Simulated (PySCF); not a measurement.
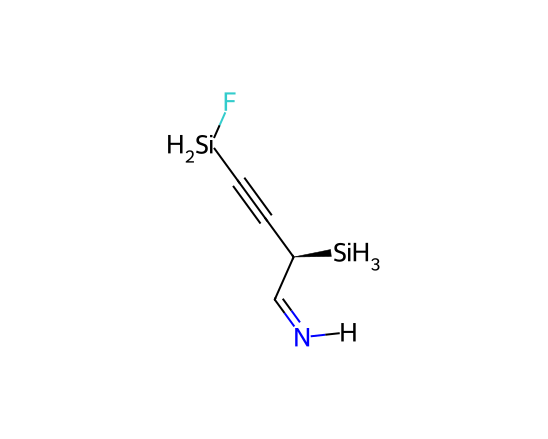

Computed geometry: GFN2-xTB optimisation. No frequency run is at hand to confirm it as a minimum. Method: PBE0/def2-SVPD, gas phase (PySCF 2.14.0). Excitations: vertical, linear response.

Computed properties:

The species is C₄H₈FNSi₂ (`[H]/N=C\[C@H]([SiH3])C#C[SiH2]F`).
- dipole moment: 3.24 D
- HOMO energy (Kohn–Sham orbital): −7.63 eV
- LUMO energy (Kohn–Sham orbital): −1.00 eV
- HOMO–LUMO gap: 6.64 eV
- mean static polarisability: 107.4 bohr³
- lowest vertical singlet excitation: 5.10 eV
- its oscillator strength: 0.005
- brightest of the 8 lowest singlets: 6.14 eV
- its oscillator strength: 0.07

The geometry is semi-empirical. Around Si such bond lengths and angles can be off by a tenth of an ångström or more and by several degrees, and values that hang on the shape move with them.

Time and hardware: the TDDFT PBE0/def2-SVPD run behind this (16 atoms in its input) took 97 s of wall time on one thread of Arm Neoverse N1, with a peak memory of 0.96 GiB. The host was shared, so the time is rough.
